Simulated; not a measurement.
## V3FeCu3Ni6Pd3: geometry relaxation (part 1 of 4)

- system: V3FeCu3Ni6Pd3 (P1, 16 atoms in the cell)
- method: DFT PBE, scalar-relativistic, plane waves, PAW, spin-polarised

The structure was built on a prototype by a generator; it need not be a known phase. It belongs to a series of runs on one base structure; here: elements placed on the fcc lattice with unlike neighbours. Figures and captions count atoms from 1; the log counts them from 0 in places.

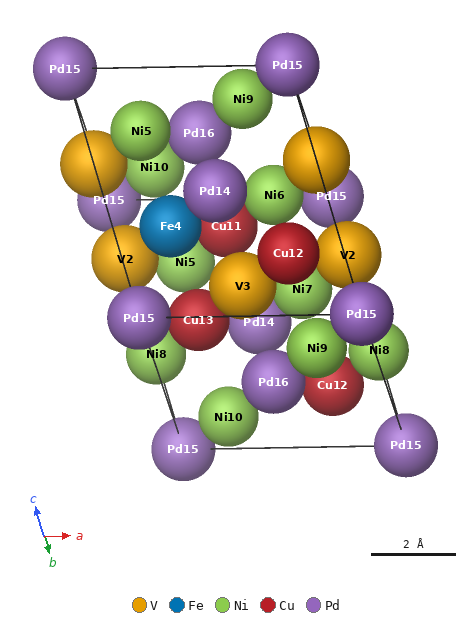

Figure 1. The structure as given in the input (spheres-only view of the cell of the calculation, seen at an oblique angle; atoms are numbered from 1 in the order of the input). An atom can appear more than once, as a periodic image.

Input file:
```yaml
crystal:
  lattice:
    - [-3.6791129, 3.6791129, -3.6791129]
    - [3.6791129, 3.6791129, 3.6791129]
    - [3.6791129, -3.6791129, -3.6791129]
  atoms:
    - { symbol: V, position: [0.9948700036, 0.2410196754, 0.7455701332] }
    - { symbol: V, position: [0.002144275, 0.4968865274, 0.4999126637] }
    - { symbol: V, position: [0.4980770043, 0.2467527074, 0.2520905322] }
    - { symbol: Fe, position: [0.2546157583, 0.2539603329, 0.4983293602], spin: 4.0 }
    - { symbol: Ni, position: [0.2527823986, 0.0062539411, 0.7506729071], spin: 2.0 }
    - { symbol: Ni, position: [0.7504120282, 0.5064984741, 0.7496738455], spin: 2.0 }
    - { symbol: Ni, position: [0.7476877169, 0.7449656262, 0.4977985485], spin: 2.0 }
    - { symbol: Ni, position: [0.007459341, 0.7631208174, 0.2566014967], spin: 2.0 }
    - { symbol: Ni, position: [0.7457053296, 0.2502459164, 0.9999890471], spin: 2.0 }
    - { symbol: Ni, position: [0.2483568915, 0.7518508361, 0.9972257903], spin: 2.0 }
    - { symbol: Cu, position: [0.4934615438, 0.7478074707, 0.7553535108] }
    - { symbol: Cu, position: [0.75110152, 0.0045240838, 0.2499457131] }
    - { symbol: Cu, position: [0.24892182, 0.4993179716, 0.2517223105] }
    - { symbol: Pd, position: [0.5065488795, 0.0029832655, 0.5035717439] }
    - { symbol: Pd, position: [0.9981131774, 0.995494654, 0.9986818804] }
    - { symbol: Pd, position: [0.5021058732, 0.4976151917, 0.998762728] }
  symmetry: { detect: false }
basis:
  ecutwfc: 420
kpoints:
  mp_grid: { grid: [3, 3, 3], shift: [0.0, 0.0, 0.0] }
hamiltonian:
  xc: pbe
scf:
  occupations: { method: gaussian, width: 0.1 }
  lower_state_search: "off"
output:
  forces: true
  stress: true
  eigenvalues: true
  populations: true
magnetization:
  spin_polarized: true
relax:
  adjacent_minimum: "off"
  f_tol: 0.04
  max_steps: 50
  cell: { stress_tol: 0.3 }
```

Command:
```bash
dft run input.yaml --threads 4 --pin off --max-ram 9216MiB --backend cpu --events-out ev --progress --plain --runs-dir out
```

What the program printed:
```
Engine: dft, aarch64-unknown-linux-gnu
Pseudopotentials: kind: paw
Pseudopotential: V, paw, valence charge 13, recommended cutoff 420 eV (normal), V.paw
Pseudopotential: Fe, paw, valence charge 16, recommended cutoff 420 eV (normal), Fe.paw
Pseudopotential: Ni, paw, valence charge 18, recommended cutoff 420 eV (normal), Ni.paw
Pseudopotential: Cu, paw, valence charge 19, recommended cutoff 420 eV (normal), Cu.paw
Pseudopotential: Pd, paw, valence charge 18, recommended cutoff 420 eV (normal), Pd.paw
Functional definition: PBE
  parameter kappa = 0.804
  parameter beta = 0.06672455060314922
  exchange = pbe_x(kappa = kappa, mu = beta*pi^2/3)
  correlation = pbe_c(beta = beta)
Crystal: 16 atoms, lattice volume = 199.200 Å³
Basis set: ecut = 420 eV, 3925 PW (Γ), exchange–correlation on 90×90×90 points (8 copies of the dense FFT grid, shifted against one another)
Bands: 174, of which v1, the nominal top of the filled ones, is band 137 counted from 1 (136 counted from 0)
Symmetry: 1 space group operations
k-points: 14 of 27 (time reversal used)
Non-local potential: V, projectors of the file, l = 0: 3, l = 1: 2, l = 2: 3, l = 3: 1
Non-local potential: Fe, projectors of the file, l = 0: 3, l = 1: 2, l = 2: 3, l = 3: 1
Non-local potential: Ni, projectors of the file, l = 0: 3, l = 1: 2, l = 2: 3, l = 3: 1
Non-local potential: Cu, projectors of the file, l = 0: 3, l = 1: 2, l = 2: 3, l = 3: 1
Non-local potential: Pd, projectors of the file, l = 0: 2, l = 1: 2, l = 2: 2, l = 3: 1
PAW form: soft (Blöchl's): semilocal exchange-correlation on the pseudo side does not see the compensation charge
PAW one-centre angular grid: V, 590 points (default); XC on 64 Gauss nodes
PAW one-centre angular grid: Fe, 590 points (default); XC on 64 Gauss nodes
PAW one-centre angular grid: Ni, 590 points (default); XC on 64 Gauss nodes
PAW one-centre angular grid: Cu, 590 points (default); XC on 64 Gauss nodes
PAW one-centre angular grid: Pd, 590 points (default); XC on 64 Gauss nodes
Initial density: superposition of atomic densities (chi_scale 0.1, normalization cell)
Starting moments: Σ|m| = 16 μB on 7 of 16 sites
Initial wavefunctions: pseudopotential atomic-orbital guess
Functional: x = pbe(κ = 0.804, μ = 0.2195149727645171), c = pbe(β = 0.06672455060314922)
SCF iter   1: F=—  HF=-89100.644627 eV  |F-HF|=—  |Δ(HF+E_count)|=         —  Δρ=4.06e-1 (↑2.82e-1 ↓4.06e-1)  dr2=1.04e3  dr2_m=4.49e1  M=2.811 μB ∫|m|=3.571 μB  β_m=0.30  ethr=3.10e-3  ⟨swp⟩=4.7  Hψ=14175  notcnv=0  defer=182
preconditioner: auto → Kerker (q_TF=auto, 2.877 Å⁻¹)  [metal: Δε(μ)=0.006 eV  Ē_g=7.677 eV  σ=0.100 eV  W_gap=0.03  n_scr=78 (ndim 8)  ℏωp=31.8 eV  f_vac=0.000  D(μ)=25.51/eV (n_scr^D=368)]
spin=Collinear: Kerker preconditioning applied to the charge; magnetization (m = ρ↑ − ρ↓) channel mixes plain (no charge-response kernel on spin).
SCF iter   2: F=—  HF=-89084.980661 eV  |F-HF|=—  |Δ(HF+E_count)|=    1.57e1  Δρ=2.20e-1 (↑2.20e-1 ↓1.46e-1)  dr2=1.55e2  dr2_m=1.36e1  M=7.339 μB ∫|m|=9.535 μB  β_m=0.30  ethr=3.10e-3  ⟨swp⟩=4.0  Hψ=12604  notcnv=0  defer=682
SCF iter   3: F=—  HF=-89052.067717 eV  |F-HF|=—  |Δ(HF+E_count)|=    3.29e1  Δρ=1.15e-1 (↑1.15e-1 ↓1.12e-1)  dr2=3.04e1  dr2_m=1.65e1  M=6.144 μB ∫|m|=8.219 μB  β_m=0.30  ethr=3.10e-3  ⟨swp⟩=3.3  Hψ=12253  notcnv=0  defer=695
SCF iter   4: F=—  HF=-89050.162183 eV  |F-HF|=—  |Δ(HF+E_count)|=    1.91e0  Δρ=1.06e-1 (↑1.06e-1 ↓6.62e-2)  dr2=4.10e1  dr2_m=6.28e0  M=9.744 μB ∫|m|=11.627 μB  β_m=0.30  ethr=3.10e-3  ⟨swp⟩=3.1  Hψ=9896  notcnv=0  defer=712
SCF iter   5: F=—  HF=-89049.324572 eV  |F-HF|=—  |Δ(HF+E_count)|=   8.38e-1  Δρ=1.05e-1 (↑7.86e-2 ↓1.05e-1)  dr2=1.40e1  dr2_m=1.30e1  M=7.402 μB ∫|m|=9.453 μB  β_m=0.30  ethr=3.10e-3  ⟨swp⟩=2.7  Hψ=8060  notcnv=0  defer=665
SCF iter   6: F=—  HF=-89048.795989 eV  |F-HF|=—  |Δ(HF+E_count)|=   5.29e-1  Δρ=7.46e-2 (↑7.46e-2 ↓7.44e-2)  dr2=5.39e0  dr2_m=9.48e0  M=7.801 μB ∫|m|=9.940 μB  β_m=0.30  ethr=3.10e-3  ⟨swp⟩=2.5  Hψ=4710  notcnv=0  defer=662
SCF iter   7: F=—  HF=-89049.237868 eV  |F-HF|=—  |Δ(HF+E_count)|=   4.42e-1  Δρ=6.37e-2 (↑6.37e-2 ↓6.29e-2)  dr2=2.85e0  dr2_m=6.64e0  M=6.913 μB ∫|m|=9.171 μB  β_m=0.30  ethr=1.97e-3  ⟨swp⟩=2.8  Hψ=6186  notcnv=0  defer=672
Mixer restart at iter 7: flushing history
spin-set hold released at iteration 7 (the charge has settled, or the pull on large starting moments outlasts its swing): the magnetisation degrees of freedom join the quasi-Newton model from the next iteration; the mixer history was flushed
SCF iter   8: F=—  HF=-89049.840931 eV  |F-HF|=—  |Δ(HF+E_count)|=   6.03e-1  Δρ=7.47e-2 (↑4.72e-2 ↓7.47e-2)  dr2=4.54e0  dr2_m=6.12e0  M=5.853 μB ∫|m|=8.130 μB  β_m=0.60  ethr=1.04e-3  ⟨swp⟩=2.8  Hψ=6272  notcnv=0  defer=676
SCF iter   9: F=—  HF=-89053.762285 eV  |F-HF|=—  |Δ(HF+E_count)|=    3.92e0  Δρ=1.53e-1 (↑9.48e-2 ↓1.53e-1)  dr2=1.13e2  dr2_m=4.67e0  M=6.511 μB ∫|m|=8.503 μB  β_m=0.12  ethr=1.04e-3  ⟨swp⟩=4.0  Hψ=10628  notcnv=0  defer=676  recentre
SCF iter  10: F=—  HF=-89050.312500 eV  |F-HF|=—  |Δ(HF+E_count)|=    3.45e0  Δρ=5.81e-2 (↑3.58e-2 ↓5.81e-2)  dr2=3.73e0  dr2_m=3.41e0  M=4.981 μB ∫|m|=7.186 μB  β_m=0.21  ethr=1.04e-3  ⟨swp⟩=3.5  Hψ=10816  notcnv=0  defer=661
SCF iter  11: F=—  HF=-89050.842603 eV  |F-HF|=—  |Δ(HF+E_count)|=   5.30e-1  Δρ=2.85e-2 (↑1.68e-2 ↓2.85e-2)  dr2=3.34e0  dr2_m=2.36e-1  M=3.085 μB ∫|m|=5.076 μB  β_m=0.28  ethr=1.04e-3  ⟨swp⟩=2.8  Hψ=6675  notcnv=0  defer=664
SCF iter  12: F=—  HF=-89050.757402 eV  |F-HF|=—  |Δ(HF+E_count)|=   8.52e-2  Δρ=1.71e-2 (↑8.63e-3 ↓1.71e-2)  dr2=1.25e0  dr2_m=1.05e-1  M=2.545 μB ∫|m|=4.447 μB  β_m=0.27  ethr=1.04e-3  ⟨swp⟩=2.5  Hψ=5275  notcnv=0  defer=696
SCF iter  13: F=—  HF=-89050.726477 eV  |F-HF|=—  |Δ(HF+E_count)|=   3.09e-2  Δρ=8.68e-3 (↑6.69e-3 ↓8.68e-3)  dr2=2.98e-1  dr2_m=5.34e-2  M=2.484 μB ∫|m|=4.342 μB  β_m=0.39  ethr=4.56e-4  ⟨swp⟩=2.0  Hψ=4874  notcnv=0  defer=695
SCF iter  14: F=—  HF=-89050.741868 eV  |F-HF|=—  |Δ(HF+E_count)|=   1.54e-2  Δρ=8.10e-3 (↑6.34e-3 ↓8.10e-3)  dr2=2.53e-1  dr2_m=3.81e-2  M=2.259 μB ∫|m|=4.088 μB  β_m=0.51  ethr=1.09e-4  ⟨swp⟩=2.1  Hψ=5308  notcnv=0  defer=695
SCF iter  15: F=—  HF=-89050.765603 eV  |F-HF|=—  |Δ(HF+E_count)|=   2.37e-2  Δρ=1.10e-2 (↑8.33e-3 ↓1.10e-2)  dr2=6.25e-1  dr2_m=2.05e-2  M=2.120 μB ∫|m|=3.959 μB  β_m=0.44  ethr=9.24e-5  ⟨swp⟩=2.1  Hψ=6358  notcnv=0  defer=698
SCF iter  16: F=—  HF=-89050.763066 eV  |F-HF|=—  |Δ(HF+E_count)|=   2.54e-3  Δρ=9.25e-3 (↑5.42e-3 ↓9.25e-3)  dr2=3.10e-1  dr2_m=3.44e-2  M=2.022 μB ∫|m|=3.946 μB  β_m=0.40  ethr=9.24e-5  ⟨swp⟩=2.0  Hψ=5721  notcnv=0  defer=699
SCF iter  17: F=—  HF=-89050.759628 eV  |F-HF|=—  |Δ(HF+E_count)|=   3.44e-3  Δρ=6.11e-3 (↑4.16e-3 ↓6.11e-3)  dr2=1.10e-1  dr2_m=2.75e-2  M=1.872 μB ∫|m|=3.962 μB  β_m=0.17  ethr=9.24e-5  ⟨swp⟩=2.0  Hψ=4961  notcnv=0  defer=700
SCF iter  18: F=—  HF=-89050.759214 eV  |F-HF|=—  |Δ(HF+E_count)|=   4.14e-4  Δρ=3.94e-3 (↑3.94e-3 ↓3.93e-3)  dr2=2.86e-2  dr2_m=2.12e-2  M=1.745 μB ∫|m|=3.976 μB  β_m=0.33  ethr=4.01e-5  ⟨swp⟩=2.0  Hψ=5651  notcnv=0  defer=700
SCF iter  19: F=—  HF=-89050.772061 eV  |F-HF|=—  |Δ(HF+E_count)|=   1.28e-2  Δρ=4.50e-3 (↑3.80e-3 ↓4.50e-3)  dr2=5.06e-2  dr2_m=2.11e-2  M=1.392 μB ∫|m|=4.136 μB  β_m=0.67  ethr=1.04e-5  ⟨swp⟩=1.9  Hψ=5737  notcnv=0  defer=698
SCF iter  20: F=—  HF=-89050.792764 eV  |F-HF|=—  |Δ(HF+E_count)|=   2.07e-2  Δρ=7.04e-3 (↑7.04e-3 ↓6.86e-3)  dr2=2.74e-1  dr2_m=1.98e-2  M=1.175 μB ∫|m|=4.255 μB  β_m=0.19  ethr=1.04e-5  ⟨swp⟩=2.0  Hψ=7692  notcnv=0  defer=698  recentre
SCF iter  21: F=—  HF=-89050.781319 eV  |F-HF|=—  |Δ(HF+E_count)|=   1.14e-2  Δρ=4.42e-3 (↑3.49e-3 ↓4.42e-3)  dr2=2.91e-2  dr2_m=2.35e-2  M=1.172 μB ∫|m|=4.330 μB  β_m=0.65  ethr=1.04e-5  ⟨swp⟩=2.0  Hψ=7621  notcnv=0  defer=700
SCF iter  22: F=—  HF=-89050.805466 eV  |F-HF|=—  |Δ(HF+E_count)|=   2.41e-2  Δρ=5.76e-3 (↑5.76e-3 ↓5.61e-3)  dr2=1.32e-1  dr2_m=2.31e-2  M=0.742 μB ∫|m|=4.636 μB  β_m=0.82  ethr=1.04e-5  ⟨swp⟩=2.0  Hψ=6400  notcnv=0  defer=700  recentre
SCF iter  23: F=—  HF=-89050.809769 eV  |F-HF|=—  |Δ(HF+E_count)|=   4.30e-3  Δρ=4.48e-3 (↑4.48e-3 ↓4.42e-3)  dr2=5.33e-2  dr2_m=2.43e-2  M=0.602 μB ∫|m|=4.799 μB  β_m=0.40  ethr=1.04e-5  ⟨swp⟩=2.0  Hψ=7385  notcnv=0  defer=700
SCF iter  24: F=—  HF=-89050.836568 eV  |F-HF|=—  |Δ(HF+E_count)|=   2.68e-2  Δρ=6.06e-3 (↑4.45e-3 ↓6.06e-3)  dr2=1.51e-1  dr2_m=1.75e-2  M=0.140 μB ∫|m|=5.237 μB  β_m=0.18  ethr=1.04e-5  ⟨swp⟩=2.1  Hψ=7619  notcnv=0  defer=700
SCF iter  25: F=—  HF=-89050.843951 eV  |F-HF|=—  |Δ(HF+E_count)|=   7.38e-3  Δρ=3.75e-3 (↑2.91e-3 ↓3.75e-3)  dr2=2.68e-2  dr2_m=1.33e-2  M=-0.152 μB ∫|m|=5.534 μB  β_m=0.51  ethr=1.04e-5  ⟨swp⟩=2.1  Hψ=6927  notcnv=0  defer=701
SCF iter  26: F=—  HF=-89050.851702 eV  |F-HF|=—  |Δ(HF+E_count)|=   7.75e-3  Δρ=3.50e-3 (↑3.50e-3 ↓3.10e-3)  dr2=4.76e-2  dr2_m=8.78e-3  M=-0.337 μB ∫|m|=5.712 μB  β_m=0.65  ethr=9.79e-6  ⟨swp⟩=2.0  Hψ=5888  notcnv=0  defer=696
SCF iter  27: F=—  HF=-89050.871094 eV  |F-HF|=—  |Δ(HF+E_count)|=   1.94e-2  Δρ=8.52e-3 (↑6.73e-3 ↓8.52e-3)  dr2=3.97e-1  dr2_m=8.29e-3  M=-0.420 μB ∫|m|=5.893 μB  β_m=0.47  ethr=9.79e-6  ⟨swp⟩=2.1  Hψ=8248  notcnv=0  defer=695  recentre
SCF iter  28: F=—  HF=-89050.850429 eV  |F-HF|=—  |Δ(HF+E_count)|=   2.07e-2  Δρ=3.58e-3 (↑3.58e-3 ↓3.41e-3)  dr2=5.16e-2  dr2_m=9.29e-3  M=-0.224 μB ∫|m|=5.653 μB  β_m=0.43  ethr=9.79e-6  ⟨swp⟩=2.0  Hψ=8056  notcnv=0  defer=695
SCF iter  29: F=—  HF=-89050.852386 eV  |F-HF|=—  |Δ(HF+E_count)|=   1.96e-3  Δρ=3.14e-3 (↑3.14e-3 ↓2.35e-3)  dr2=3.08e-2  dr2_m=6.66e-3  M=-0.279 μB ∫|m|=5.717 μB  β_m=0.21  ethr=9.79e-6  ⟨swp⟩=1.9  Hψ=5243  notcnv=0  defer=695
SCF iter  30: F=—  HF=-89050.857566 eV  |F-HF|=—  |Δ(HF+E_count)|=   5.18e-3  Δρ=2.83e-3 (↑1.72e-3 ↓2.83e-3)  dr2=2.19e-2  dr2_m=4.55e-3  M=-0.422 μB ∫|m|=5.966 μB  β_m=0.12  ethr=9.79e-6  ⟨swp⟩=2.0  Hψ=5402  notcnv=0  defer=695
SCF iter  31: F=—  HF=-89050.859722 eV  |F-HF|=—  |Δ(HF+E_count)|=   2.16e-3  Δρ=1.20e-3 (↑9.59e-4 ↓1.20e-3)  dr2=1.68e-3  dr2_m=1.54e-3  M=-0.630 μB ∫|m|=6.194 μB  β_m=0.43  ethr=7.98e-6  ⟨swp⟩=2.0  Hψ=5933  notcnv=0  defer=695
SCF iter  32: F=—  HF=-89050.860425 eV  |F-HF|=—  |Δ(HF+E_count)|=   7.03e-4  Δρ=1.23e-3 (↑9.18e-4 ↓1.23e-3)  dr2=3.98e-3  dr2_m=1.17e-3  M=-0.665 μB ∫|m|=6.248 μB  β_m=0.43  ethr=6.12e-7  ⟨swp⟩=2.0  Hψ=6302  notcnv=0  defer=695
SCF iter  33: F=—  HF=-89050.861084 eV  |F-HF|=—  |Δ(HF+E_count)|=   6.60e-4  Δρ=1.42e-3 (↑1.27e-3 ↓1.42e-3)  dr2=9.65e-3  dr2_m=7.98e-4  M=-0.645 μB ∫|m|=6.250 μB  β_m=0.46  ethr=6.12e-7  ⟨swp⟩=2.0  Hψ=7941  notcnv=0  defer=695
SCF iter  34: F=—  HF=-89050.862033 eV  |F-HF|=—  |Δ(HF+E_count)|=   9.48e-4  Δρ=1.94e-3 (↑1.57e-3 ↓1.94e-3)  dr2=2.18e-2  dr2_m=6.48e-4  M=-0.654 μB ∫|m|=6.302 μB  β_m=0.35  ethr=6.12e-7  ⟨swp⟩=2.0  Hψ=7979  notcnv=0  defer=695
SCF iter  35: F=—  HF=-89050.861340 eV  |F-HF|=—  |Δ(HF+E_count)|=   6.93e-4  Δρ=1.06e-3 (↑7.85e-4 ↓1.06e-3)  dr2=5.00e-3  dr2_m=1.95e-4  M=-0.677 μB ∫|m|=6.323 μB  β_m=0.30  ethr=6.12e-7  ⟨swp⟩=2.1  Hψ=8047  notcnv=0  defer=692
SCF iter  36: F=—  HF=-89050.861178 eV  |F-HF|=—  |Δ(HF+E_count)|=   1.62e-4  Δρ=4.52e-4 (↑4.22e-4 ↓4.52e-4)  dr2=7.74e-4  dr2_m=1.30e-4  M=-0.680 μB ∫|m|=6.332 μB  β_m=0.50  ethr=6.12e-7  ⟨swp⟩=2.0  Hψ=5086  notcnv=0  defer=692
SCF iter  37: F=—  HF=-89050.861309 eV  |F-HF|=—  |Δ(HF+E_count)|=   1.31e-4  Δρ=7.72e-4 (↑4.08e-4 ↓7.72e-4)  dr2=2.19e-3  dr2_m=1.94e-4  M=-0.676 μB ∫|m|=6.336 μB  β_m=0.49  ethr=2.83e-7  ⟨swp⟩=2.0  Hψ=5733  notcnv=0  defer=692  recentre
SCF iter  38: F=—  HF=-89050.861361 eV  |F-HF|=—  |Δ(HF+E_count)|=   5.23e-5  Δρ=5.63e-4 (↑4.77e-4 ↓5.63e-4)  dr2=1.70e-3  dr2_m=6.00e-5  M=-0.672 μB ∫|m|=6.327 μB  β_m=0.46  ethr=2.83e-7  ⟨swp⟩=2.0  Hψ=5587  notcnv=0  defer=692
SCF iter  39: F=—  HF=-89050.861416 eV  |F-HF|=—  |Δ(HF+E_count)|=   5.49e-5  Δρ=5.50e-4 (↑5.50e-4 ↓5.27e-4)  dr2=1.95e-3  dr2_m=3.49e-5  M=-0.674 μB ∫|m|=6.333 μB  β_m=0.38  ethr=2.83e-7  ⟨swp⟩=2.0  Hψ=5443  notcnv=0  defer=692
SCF iter  40: F=—  HF=-89050.861397 eV  |F-HF|=—  |Δ(HF+E_count)|=   1.91e-5  Δρ=4.15e-4 (↑3.25e-4 ↓4.15e-4)  dr2=9.18e-4  dr2_m=2.62e-5  M=-0.678 μB ∫|m|=6.333 μB  β_m=0.34  ethr=2.83e-7  ⟨swp⟩=2.0  Hψ=5218  notcnv=0  defer=692
SCF iter  41: F=—  HF=-89050.861353 eV  |F-HF|=—  |Δ(HF+E_count)|=   4.34e-5  Δρ=1.83e-4 (↑1.49e-4 ↓1.83e-4)  dr2=1.61e-4  dr2_m=1.84e-5  M=-0.675 μB ∫|m|=6.336 μB  β_m=0.36  ethr=2.83e-7  ⟨swp⟩=1.7  Hψ=4444  notcnv=0  defer=688
SCF iter  42: F=—  HF=-89050.861380 eV  |F-HF|=—  |Δ(HF+E_count)|=   2.66e-5  Δρ=2.72e-4 (↑2.23e-4 ↓2.72e-4)  dr2=4.16e-4  dr2_m=1.07e-5  M=-0.675 μB ∫|m|=6.335 μB  β_m=0.29  ethr=5.89e-8  ⟨swp⟩=2.0  Hψ=5382  notcnv=0  defer=688
SCF iter  43: F=—  HF=-89050.861380 eV  |F-HF|=—  |Δ(HF+E_count)|=   3.61e-7  Δρ=1.42e-4 (↑1.42e-4 ↓1.35e-4)  dr2=1.23e-4  dr2_m=6.08e-6  M=-0.677 μB ∫|m|=6.336 μB  β_m=0.25  ethr=5.89e-8  ⟨swp⟩=2.0  Hψ=5630  notcnv=0  defer=688
SCF iter  44: F=—  HF=-89050.861371 eV  |F-HF|=—  |Δ(HF+E_count)|=   9.67e-6  Δρ=8.81e-5 (↑8.81e-5 ↓8.17e-5)  dr2=2.65e-5  dr2_m=5.96e-6  M=-0.678 μB ∫|m|=6.337 μB  β_m=0.27  ethr=4.47e-8  ⟨swp⟩=2.0  Hψ=4532  notcnv=0  defer=688
```

Cost: the PBE cell relaxation behind this (16 atoms in its input) took 10 min of wall time on 4 threads of Arm Neoverse V2, with a peak memory of 1.6 GiB. The host was shared with other jobs. The program was a development build.
